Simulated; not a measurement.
# Al4SbP3: the cell at several levels of theory, part 2 of 2

The system is Al4SbP3 as one 8-atom ordering (Cm) on the wurtzite lattice, a generated structure that needn't be the ground state.

Plane waves. The steps go on from the part before.

## 3. Relaxation with r2SCAN

It starts from the cell of step 2.

The input, input.yaml:

```yaml
crystal:
  lattice:
    - [7.4445044918, -2.0049858395, 0.0258513047]
    - [7.4445044918, 2.0049858395, 0.0258513047]
    - [-3.2468971862, 0.0, 6.1347820809]
  atoms:
    - { symbol: P, position: [1.0051513423, 1.0051513423, 0.6720631321] }
    - { symbol: P, position: [0.7502574126, 0.7502574126, 0.085399542] }
    - { symbol: Al, position: [0.1870235646, 0.1870235646, 0.8717807845] }
    - { symbol: Al, position: [0.9366870623, 0.9366870623, 0.2738077288] }
    - { symbol: P, position: [0.4938391239, 0.4938391239, 0.1622347932] }
    - { symbol: Sb, position: [0.2515687921, 0.2515687921, 0.581647107] }
    - { symbol: Al, position: [0.6752589043, 0.6752589043, 0.3218387929] }
    - { symbol: Al, position: [0.450213798, 0.450213798, 0.7812281195] }
kpoints:
  mp_grid: { grid: [6, 6, 4] }
hamiltonian:
  xc: r2scan
scf:
  occupations: { method: fermi_dirac, width: 0.02 }
relax:
  f_tol: 0.005
  cell: {}
output:
  write_density: true
  write_potential: true
  elf: true
  volumetric_format: npy
```

The run is started by

```console
dft run input.yaml --threads 4 --pin off --max-ram 6451MiB --backend cpu --events-out ev --progress --plain --runs-dir out
```

What it wrote:

```text
Warning: RAYON_NUM_THREADS=4 ignored (pool sized by the plan → 4); use --threads N
Engine: dft, aarch64-unknown-linux-gnu
Pseudopotentials: kind: paw
Pseudopotential: P, paw, valence charge 5, recommended cutoff 500 eV (meta_gga), P.paw
Pseudopotential: Al, paw, valence charge 3, recommended cutoff 500 eV (meta_gga), Al.paw
Pseudopotential: Sb, paw, valence charge 15, recommended cutoff 500 eV (meta_gga), Sb.paw
Functional definition: r2SCAN
  parameter k0 = 0.174
  parameter k1 = 0.065
  parameter a1 = 4.9479
  exchange = r2scan_x(k0 = k0, k1 = k1, a1 = a1)
  correlation = r2scan_c
Crystal: 8 atoms, lattice volume = 183.474 Å³
Basis set: ecut = 500 eV, 4639 PW (Γ), exchange–correlation on 240×240×216 points (64 copies of the dense FFT grid, shifted against one another)
Bands: 29, of which v1, the nominal top of the filled ones, is band 21 counted from 1 (20 counted from 0)
Symmetry: 2 space group operations
Space group: Cm (ITA 8), of the structure as read, at distance tolerance 5.7e-5 Å
k-points: 47 of 144 (time reversal used)
Non-local potential: P, projectors of the file, l = 0: 2, l = 1: 2, l = 2: 2
Non-local potential: Al, projectors of the file, l = 0: 2, l = 1: 2, l = 2: 1
Non-local potential: Sb, projectors of the file, l = 0: 2, l = 1: 2, l = 2: 2, l = 3: 2
PAW form: soft (Blöchl's): semilocal exchange-correlation on the pseudo side does not see the compensation charge
PAW frozen core: P, regenerated for the run's functional (the file was generated under x = pbe(κ = 0.804, μ = 0.2195149727645171), c = pbe(β = 0.06672455060314922))
PAW frozen core: Al, regenerated for the run's functional (the file was generated under x = pbe(κ = 0.804, μ = 0.2195149727645171), c = pbe(β = 0.06672455060314922))
PAW frozen core: Sb, regenerated for the run's functional (the file was generated under x = pbe(κ = 0.804, μ = 0.2195149727645171), c = pbe(β = 0.06672455060314922))
PAW one-centre angular grid: P, 302 points (default); XC on 160 Gauss nodes
PAW one-centre angular grid: Al, 302 points (default); XC on 160 Gauss nodes
PAW one-centre angular grid: Sb, 590 points (default); XC on 160 Gauss nodes
Initial density: superposition of atomic densities (neutral atoms: chi_scale 0, normalization atom), corrected by the library's trained network
Initial wavefunctions: pseudopotential atomic-orbital guess
Functional: x = r2scan, c = r2scan; τ floored in thin density (d = 2e-4 eV/Å³)
SCF iter   1: F=—  HF=-10942.590682 eV  |F-HF|=—  |Δ(HF+E_count)|=         —  Δρ=3.66e-3  dr2=4.15e-2  dr2_τ=3.96e-2  ethr=1.77e-3  ⟨swp⟩=10.0  Hψ=8550  notcnv=0  defer=5
preconditioner: auto → Resta (q_TF=auto, 2.134 Å⁻¹)  ε∞=4.3  [insulator: Δε(μ)=1.394 eV  Ē_g=8.577 eV  σ=0.020 eV  W_gap=1.00  n_scr=38 (ndim 8)  ℏωp=15.5 eV  f_vac=0.000  D(μ)=0.00/eV (n_scr^D=0)  ε∞_Penn≈4.3]
SCF iter   2: F=—  HF=-10942.687042 eV  |F-HF|=—  |Δ(HF+E_count)|=   9.64e-2  Δρ=2.25e-3  dr2=1.47e-2  dr2_τ=1.20e-4  ethr=9.89e-5  ⟨swp⟩=4.1  Hψ=3634  notcnv=0  defer=136
SCF iter   3: F=—  HF=-10942.684776 eV  |F-HF|=—  |Δ(HF+E_count)|=   2.27e-3  Δρ=7.35e-4  dr2=9.41e-4  dr2_τ=4.71e-5  ethr=3.50e-5  ⟨swp⟩=3.5  Hψ=2475  notcnv=0  defer=136
SCF iter   4: F=—  HF=-10942.684628 eV  |F-HF|=—  |Δ(HF+E_count)|=   1.48e-4  Δρ=2.29e-4  dr2=8.97e-5  dr2_τ=2.24e-6  ethr=2.24e-6  ⟨swp⟩=2.0  Hψ=2214  notcnv=0  defer=136
SCF iter   5: F=—  HF=-10942.684608 eV  |F-HF|=—  |Δ(HF+E_count)|=   1.99e-5  Δρ=4.44e-5  dr2=6.36e-6  dr2_τ=1.44e-7  ethr=2.13e-7  ⟨swp⟩=2.5  Hψ=2322  notcnv=0  defer=136
SCF iter   6: F=—  HF=-10942.684609 eV  |F-HF|=—  |Δ(HF+E_count)|=   1.29e-6  Δρ=1.41e-5  dr2=4.72e-7  dr2_τ=1.13e-8  ethr=1.51e-8  ⟨swp⟩=2.4  Hψ=2098  notcnv=0  defer=136
SCF iter   7: F=-10942.684609 eV  HF=-10942.684609 eV  |F-HF|=3.63e-9  |Δ(HF+E_count)|=   1.13e-7  Δρ=2.94e-6  dr2=2.49e-8  dr2_τ=7.37e-10  ethr=2.38e-10  ⟨swp⟩=10.6  Hψ=9443  notcnv=0
SCF 1 converged in 7 iterations: F = -10942.684609 eV  dr2 = 2.49e-8
relax step   1: F+E_penalty+E_count = -10942.68460945 eV  Δ(F+E_penalty+E_count) = +0.000e0 eV  max|allowed force component| = 7.182e-2 eV/Å  Δτ_max = 0.0000 Å  P = -1.311 GPa  Ω = 183.474 Å³  (7 SCF iters, dr2 threshold 1.00e-7 eV, accepted)
Crystal: 8 atoms, lattice volume = 180.090 Å³
Basis set: ecut = 500 eV, 4581 PW (Γ), exchange–correlation on 240×240×216 points (64 copies of the dense FFT grid, shifted against one another)
Initial density: handed on by an earlier stage of this run
Initial wavefunctions: those handed on with the density
iter 1 solved again at ethr=6.53e-6 eV; its pass at ethr=3.10e-3 eV (dr2=2.74e-3 eV) is discarded
SCF iter   1: F=—  HF=-10942.689265 eV  |F-HF|=—  |Δ(HF+E_count)|=         —  Δρ=9.48e-4  dr2=2.70e-3  dr2_τ=1.85e-3  ethr=6.53e-6  ⟨swp⟩=3.3  Hψ=9088  notcnv=0
preconditioner: auto → Resta (q_TF=auto, 2.141 Å⁻¹)  ε∞=4.3  [insulator: Δε(μ)=1.360 eV  Ē_g=8.657 eV  σ=0.020 eV  W_gap=1.00  n_scr=38 (ndim 8)  ℏωp=15.7 eV  f_vac=0.000  D(μ)=0.00/eV (n_scr^D=0)  ε∞_Penn≈4.3]
SCF iter   2: F=—  HF=-10942.694841 eV  |F-HF|=—  |Δ(HF+E_count)|=   5.58e-3  Δρ=6.38e-4  dr2=1.13e-3  dr2_τ=5.87e-6  ethr=6.44e-6  ⟨swp⟩=2.0  Hψ=2448  notcnv=0
SCF iter   3: F=—  HF=-10942.694880 eV  |F-HF|=—  |Δ(HF+E_count)|=   3.92e-5  Δρ=1.23e-4  dr2=4.67e-5  dr2_τ=9.13e-7  ethr=2.68e-6  ⟨swp⟩=2.3  Hψ=1947  notcnv=0
SCF iter   4: F=—  HF=-10942.694846 eV  |F-HF|=—  |Δ(HF+E_count)|=   3.40e-5  Δρ=4.83e-5  dr2=4.64e-6  dr2_τ=7.27e-8  ethr=1.11e-7  ⟨swp⟩=2.0  Hψ=2350  notcnv=0
SCF iter   5: F=—  HF=-10942.694848 eV  |F-HF|=—  |Δ(HF+E_count)|=   1.63e-6  Δρ=1.90e-5  dr2=1.04e-6  dr2_τ=1.65e-8  ethr=1.90e-9  ⟨swp⟩=11.1  Hψ=9786  notcnv=0
SCF iter   6: F=-10942.694848 eV  HF=-10942.694848 eV  |F-HF|=2.78e-8  |Δ(HF+E_count)|=   2.50e-7  Δρ=5.10e-6  dr2=7.99e-8  dr2_τ=8.31e-10  ethr=1.90e-9  ⟨swp⟩=10.3  Hψ=9309  notcnv=0
SCF 2 converged in 6 iterations: F = -10942.694848 eV  dr2 = 7.99e-8
relax step   2: F+E_penalty+E_count = -10942.69484784 eV  Δ(F+E_penalty+E_count) = -1.024e-2 eV  max|allowed force component| = 1.843e-1 eV/Å  Δτ_max = 0.0177 Å  P = +0.192 GPa  Ω = 180.090 Å³  energy of the carried Pulay correction = +2.112e-4 eV  (6 SCF iters, dr2 threshold 8.00e-7 eV, accepted)
Crystal: 8 atoms, lattice volume = 180.335 Å³
Basis set: ecut = 500 eV, 4585 PW (Γ), exchange–correlation on 240×240×216 points (64 copies of the dense FFT grid, shifted against one another)
iter 1 solved again at ethr=1.84e-6 eV; its pass at ethr=3.10e-3 eV (dr2=7.72e-4 eV) is discarded
SCF iter   1: F=—  HF=-10942.697741 eV  |F-HF|=—  |Δ(HF+E_count)|=         —  Δρ=4.54e-4  dr2=7.75e-4  dr2_τ=6.92e-5  ethr=1.84e-6  ⟨swp⟩=2.9  Hψ=7962  notcnv=0
preconditioner: auto → Resta (q_TF=auto, 2.140 Å⁻¹)  ε∞=4.3  [insulator: Δε(μ)=1.322 eV  Ē_g=8.640 eV  σ=0.020 eV  W_gap=1.00  n_scr=38 (ndim 8)  ℏωp=15.6 eV  f_vac=0.000  D(μ)=0.00/eV (n_scr^D=0)  ε∞_Penn≈4.3]
SCF iter   2: F=—  HF=-10942.697953 eV  |F-HF|=—  |Δ(HF+E_count)|=   2.12e-4  Δρ=2.92e-4  dr2=2.67e-4  dr2_τ=1.40e-6  ethr=1.84e-6  ⟨swp⟩=2.6  Hψ=1835  notcnv=0
SCF iter   3: F=—  HF=-10942.697971 eV  |F-HF|=—  |Δ(HF+E_count)|=   1.83e-5  Δρ=6.12e-5  dr2=1.11e-5  dr2_τ=1.69e-7  ethr=6.36e-7  ⟨swp⟩=2.2  Hψ=1940  notcnv=0
SCF iter   4: F=-10942.697975 eV  HF=-10942.697974 eV  |F-HF|=2.20e-7  |Δ(HF+E_count)|=   3.14e-6  Δρ=1.42e-5  dr2=4.89e-7  dr2_τ=9.93e-9  ethr=1.90e-9  ⟨swp⟩=10.3  Hψ=11211  notcnv=0
SCF 3 converged in 4 iterations: F = -10942.697975 eV  dr2 = 4.89e-7
relax step   3: F+E_penalty+E_count = -10942.69797459 eV  Δ(F+E_penalty+E_count) = -3.127e-3 eV  max|allowed force component| = 1.970e-2 eV/Å  Δτ_max = 0.0144 Å  P = +0.023 GPa  Ω = 180.335 Å³  energy of the carried Pulay correction = +1.957e-4 eV  (4 SCF iters, dr2 threshold 8.00e-7 eV, accepted)
Crystal: 8 atoms, lattice volume = 180.406 Å³
iter 1 solved again at ethr=1.87e-8 eV; its pass at ethr=3.10e-3 eV (dr2=7.85e-6 eV) is discarded
SCF iter   1: F=—  HF=-10942.698000 eV  |F-HF|=—  |Δ(HF+E_count)|=         —  Δρ=5.23e-5  dr2=7.75e-6  dr2_τ=7.94e-6  ethr=1.87e-8  ⟨swp⟩=3.0  Hψ=8010  notcnv=0
preconditioner: auto → Resta (q_TF=auto, 2.140 Å⁻¹)  ε∞=4.3  [insulator: Δε(μ)=1.310 eV  Ē_g=8.638 eV  σ=0.020 eV  W_gap=1.00  n_scr=38 (ndim 8)  ℏωp=15.6 eV  f_vac=0.000  D(μ)=0.00/eV (n_scr^D=0)  ε∞_Penn≈4.3]
SCF iter   2: F=—  HF=-10942.698008 eV  |F-HF|=—  |Δ(HF+E_count)|=   8.78e-6  Δρ=3.41e-5  dr2=3.03e-6  dr2_τ=2.32e-8  ethr=1.85e-8  ⟨swp⟩=2.0  Hψ=1973  notcnv=0
SCF iter   3: F=—  HF=-10942.698009 eV  |F-HF|=—  |Δ(HF+E_count)|=   1.42e-7  Δρ=5.80e-6  dr2=8.30e-8  dr2_τ=8.94e-9  ethr=7.20e-9  ⟨swp⟩=2.1  Hψ=2047  notcnv=0
SCF iter   4: F=-10942.698009 eV  HF=-10942.698009 eV  |F-HF|=4.22e-9  |Δ(HF+E_count)|=  1.64e-11  Δρ=2.40e-6  dr2=9.35e-9  dr2_τ=2.21e-10  ethr=5.77e-11  ⟨swp⟩=10.2  Hψ=8725  notcnv=0
SCF 4 converged in 4 iterations: F = -10942.698009 eV  dr2 = 9.35e-9
relax step   4: F+E_penalty+E_count = -10942.69800859 eV  Δ(F+E_penalty+E_count) = -3.399e-5 eV  max|allowed force component| = 1.136e-3 eV/Å  Δτ_max = 0.0014 Å  P = -0.002 GPa  Ω = 180.406 Å³  energy of the carried Pulay correction = +1.912e-4 eV  (4 SCF iters, dr2 threshold 2.42e-8 eV, accepted)
Initial wavefunctions: pseudopotential atomic-orbital guess (no wavefunctions were taken with the density)
iter 1 solved again at ethr=8.43e-7 eV; its pass at ethr=3.10e-3 eV (dr2=3.54e-4 eV) is discarded
SCF iter   1: F=—  HF=-10942.697798 eV  |F-HF|=—  |Δ(HF+E_count)|=         —  Δρ=6.97e-6  dr2=3.06e-8  dr2_τ=6.71e-8  ethr=8.43e-7  ⟨swp⟩=4.1  Hψ=12446  notcnv=0
eigensolver tolerance schedule: the retry pair's looser diagonalisation over-reported the residual by 11561.99 of it (diagonalisation noise at an unbounded share of the residual, at the tolerance the schedule requests for it); recorded, not acted on — ethr = c·dr2/N_el stays at c = 1.0e-1
preconditioner: auto → Resta (q_TF=auto, 2.140 Å⁻¹)  ε∞=4.3  [insulator: Δε(μ)=1.312 eV  Ē_g=8.639 eV  σ=0.020 eV  W_gap=1.00  n_scr=38 (ndim 8)  ℏωp=15.6 eV  f_vac=0.000  D(μ)=0.00/eV (n_scr^D=0)  ε∞_Penn≈4.3]
SCF iter   2: F=—  HF=-10942.697810 eV  |F-HF|=—  |Δ(HF+E_count)|=   1.27e-5  Δρ=3.94e-6  dr2=9.05e-9  dr2_τ=3.88e-9  ethr=7.29e-11  ⟨swp⟩=4.0  Hψ=3750  notcnv=0
SCF iter   3: F=—  HF=-10942.697810 eV  |F-HF|=—  |Δ(HF+E_count)|=   2.85e-8  Δρ=2.04e-6  dr2=2.62e-9  dr2_τ=7.48e-10  ethr=2.16e-11  ⟨swp⟩=2.0  Hψ=1975  notcnv=0
SCF iter   4: F=—  HF=-10942.697810 eV  |F-HF|=—  |Δ(HF+E_count)|=   1.04e-8  Δρ=2.32e-7  dr2=9.94e-11  dr2_τ=6.25e-12  ethr=6.23e-12  ⟨swp⟩=2.0  Hψ=2115  notcnv=0
SCF iter   5: F=-10942.697810 eV  HF=-10942.697810 eV  |F-HF|=3.64e-12  |Δ(HF+E_count)|=  4.18e-11  Δρ=1.10e-7  dr2=2.88e-11  dr2_τ=1.03e-12  ethr=1.00e-12  ⟨swp⟩=8.3  Hψ=7552  notcnv=0
SCF 5 converged in 5 iterations: F = -10942.697810 eV  dr2 = 2.88e-11
relax step   5: F+E_penalty+E_count = -10942.69781039 eV  Δ(F+E_penalty+E_count) = +1.982e-4 eV  max|allowed force component| = 1.132e-3 eV/Å  Δτ_max = 0.0000 Å  P = -0.002 GPa  Ω = 180.406 Å³  stress off target by 7.02e-3 GPa  SCF on the basis re-selected at this cell (its energy is not comparable with the rows above)  (5 SCF iters)
basis re-selected at this cell: Δ(F+E_penalty+E_count) = +1.982e-4 eV, ΔP = +0.000 GPa vs the last step (what re-selecting the basis moved, of the pressure what is left beyond the Pulay correction that the steps carried, after the strain that the cell walked since its last selection, with what the two solves' SCF thresholds leave and, on support functions, any second-order correction that the steps lacked; it is no measure of the basis error at this ecutwfc). This SCF's stress stands 7.02e-3 GPa from its target on what of the cell is left free (relax.cell.stress_tol is 5.00e-2 GPa) and its largest allowed force component is 1.13e-3 eV/Å (relax.f_tol is 5.00e-3 eV/Å): within both
SCF converged after 5 iterations
Free energy (F): -10942.697810 eV
Harris-Foulkes:  -10942.697810 eV  (|F-HF|=3.64e-12)
Internal energy: -10942.697810 eV  (E = F + TS)
E sigma→0 (E₀):  -10942.697810 eV
Fermi energy:    6.598207 eV
--- Per-component energies (eV) ---
  E_band       = -206.317968
  E_kinetic    = 510.496447
  E_local      = -2454.094826  (includes V_loc(G=0)·N_el)
  E_nonlocal   = 503.667809
  E_hartree    = 1091.997493
  E_xc         = -450.049943
  E_vxc        = -422.381345  (∫ρ·V_xc dr)
  E_paw        = -8224.214750  (= ΣΔE_a)
  E_vpaw       = -548.263151  (= ΣTr[D̂ρ^β])
  E_aug_tail   = -0.000002  (compensation charges beyond the density's cutoff)
  E_vtau       = 20.262292  (kinetic-family band-sum trace: ∫τ·v_τ [+ j·A + Jᵃ·Aᵃ] dr)
  E_ewald      = -1920.493117
  E_core_change = -0.006922  (= ΣΔE_core)
  E_smearing   = -0.000000  (= −TS)
  E_closure    = 0.000000  (closes the sum)
  Σ components = -10942.697810   (vs F -10942.697810, Δ=0.00e0)
--- Forces (eV/Å), atoms counted from 1 ---
  atom   1  P      0.00009608     0.00000000     0.00094778
  atom   2  P     -0.00011762    -0.00000000    -0.00016401
  atom   3  Al    -0.00060066     0.00000000    -0.00017515
  atom   4  Al    -0.00027650    -0.00000000    -0.00025411
  atom   5  P     -0.00052857     0.00000000    -0.00041269
  atom   6  Sb     0.00002058    -0.00000000     0.00034190
  atom   7  Al     0.00113192     0.00000000     0.00010277
  atom   8  Al     0.00027737    -0.00000000    -0.00038890
  max |Σ_I F_I| component: 2.60e-6 eV/Å
--- Stress (GPa, compression-positive) ---
        0.001088       0.000000       0.001598
        0.000000      -0.007019       0.000000
        0.001618       0.000000      -0.000158
  P = ⅓ Tr σ = -0.0020 GPa (-0.020 kbar)
--- Band table (eV; the first three rows and the last of 47) ---
  k-point 0: bands = ["-22.7343", "-22.7260", "-22.7228", "-22.6984", "-22.6830", "-6.6107", "-5.1162", "-4.9433", "-3.8722", "-0.6089", "-0.2652", "-0.1363", "3.2243", "3.3452", "3.4832", "3.5518", "4.1419", "4.2636", "5.2868", "5.6070", "5.9495", "7.4371", "7.5488", "7.6504", "8.5947", "8.7423", "9.3069", "9.5076", "9.5997"]
  k-point 1: bands = ["-22.7343", "-22.7260", "-22.7228", "-22.6984", "-22.6830", "-6.4344", "-5.2860", "-5.0701", "-4.0754", "-0.2786", "0.0986", "0.5968", "2.6941", "3.2279", "3.2419", "3.6075", "3.7113", "4.1448", "4.3531", "5.1154", "5.7822", "7.4166", "8.0488", "8.2259", "8.8373", "9.5243", "9.6806", "9.9423", "10.0600"]
  k-point 2: bands = ["-22.7343", "-22.7260", "-22.7228", "-22.6984", "-22.6830", "-6.0698", "-5.7528", "-5.0915", "-4.2281", "0.2403", "0.5335", "1.8236", "2.1260", "2.4945", "2.6452", "3.2929", "3.6061", "3.8867", "4.1273", "4.8063", "5.5823", "7.7525", "7.8131", "8.7630", "9.1203", "9.6771", "9.8559", "10.6876", "10.9236"]
  k-point 46: bands = ["-22.7343", "-22.7260", "-22.7228", "-22.6984", "-22.6830", "-6.0320", "-5.8026", "-5.0867", "-4.2216", "0.2890", "0.5397", "1.7906", "2.1375", "2.2168", "2.8161", "3.2851", "3.6017", "4.0223", "4.1520", "4.7388", "5.5721", "7.6954", "8.1960", "8.7684", "9.0998", "9.3374", "9.7465", "10.5460", "10.8574"]
--- Relaxed structure (4 steps of the walk, 4 accepted, 1 SCFs on fresh bases) ---
  F+E_penalty+E_count = -10942.69781039 eV   max|allowed force component| = 1.132e-3 eV/Å   (the final SCF, on the basis selected at the relaxed cell)
  cell:  # Å, volume = 180.4065 Å³
    - [7.4061728114834855, -1.992874611659795, 0.029109351407480995]
    - [7.4061728114834855, 1.992874611659795, 0.029109351407481002]
    - [-3.227369217686802, 7.984765852387029e-18, 6.098821892382549]
  atoms:
    - { symbol: P, position: [1.0050166983503968, 1.0050166983503968, 0.6718277205286735] }
    - { symbol: P, position: [0.7502663670836479, 0.7502663670836479, 0.08535765810117124] }
    - { symbol: Al, position: [0.18681882878691983, 0.18681882878691983, 0.871322632776292] }
    - { symbol: Al, position: [0.9366065341528489, 0.9366065341528489, 0.2734894223872413] }
    - { symbol: P, position: [0.4941893436115741, 0.4941893436115741, 0.162471465931517] }
    - { symbol: Sb, position: [0.25164219417458206, 0.25164219417458206, 0.5819758478110197] }
    - { symbol: Al, position: [0.675551285724625, 0.675551285724625, 0.3225518768868942] }
    - { symbol: Al, position: [0.44990874821540455, 0.44990874821540455, 0.7810033755771907] }
```

Run time: 74 s. Hardware: 4 threads of Arm Neoverse V1, shared host; peak memory 1.3 GiB.

Ionic steps:

```csv
step,energy change (meV/atom),largest force (eV/Å),pressure (GPa),volume (Å³/atom)
1,0.0,0.0718,-1.31,22.934
2,-1.3,0.1843,0.19,22.511
3,-1.7,0.0197,0.02,22.542
4,-1.7,0.0011,0.00,22.551
5,-1.7,0.0011,0.00,22.551
```

The table lists every geometry solved, with passes on a fresh basis, whose energies don't compare exactly with the rows above.

|  | before | after | change |
| --- | --- | --- | --- |
| a (Å) | 14.889 | 14.812 | -0.51 % |
| b (Å) | 4.010 | 3.986 | -0.60 % |
| c (Å) | 6.941 | 6.900 | -0.59 % |
| β (°) | 117.692 | 117.662 | -0.03 % |
| volume (Å³/atom) | 22.934 | 22.551 | -1.67 % |
| shortest distance (Å) | 2.376 | 2.363 | -0.52 % |
| space group | Cm | Cm | same |

The maps below are laid out on this run's own conventional cell (a, b, c = 14.812, 3.986, 6.900 Å).

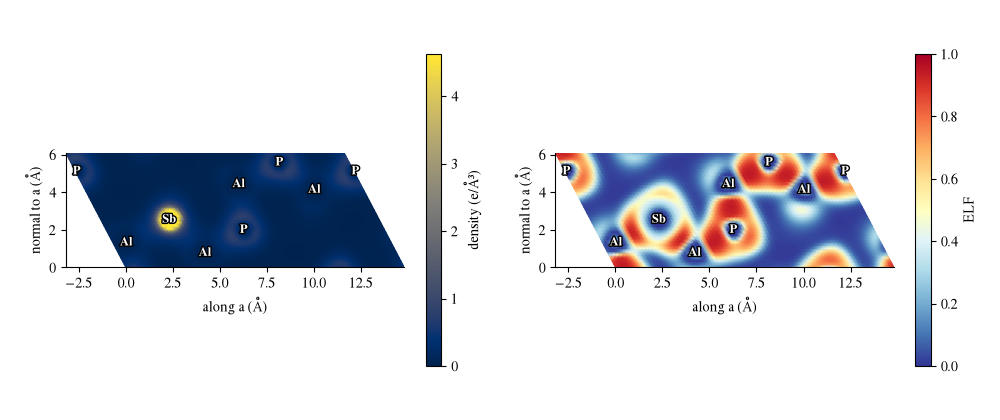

Density (left) and ELF (right) in a lattice plane of the grid's cell (edges 14.81 and 6.90 Å, at 0.500 of the third edge), which holds P and Al and Sb. Only atoms in the plane are labelled; the density scale stops at 4.62 e/Å³. Both are smooth fields of the valence electrons: close to the nuclei they are not physical.

Outside the cores ELF peaks at 0.95 on the P–Al line, 1.2 Å from P; 0.93 on the Al–Sb line, 1.0 Å from Al.

## 4. The cells side by side

The summary covers parts 1 to 2.

| level | a (Å) | b (Å) | c (Å) | β (°) | volume (Å³/atom) | space group | SCF geometries |
| --- | --- | --- | --- | --- | --- | --- | --- |
| PBE | 14.889 | 4.010 | 6.941 | 117.692 | 22.934 | Cm | 9 |
| r2SCAN | 14.812 | 3.986 | 6.900 | 117.662 | 22.551 | Cm | 5 |

The first relaxation changed the volume by +20.7 % from the start. The volume runs from r2SCAN (least) to PBE (most), a spread of 1.7 %, or 0.6 % in length if all axes shared it alike.
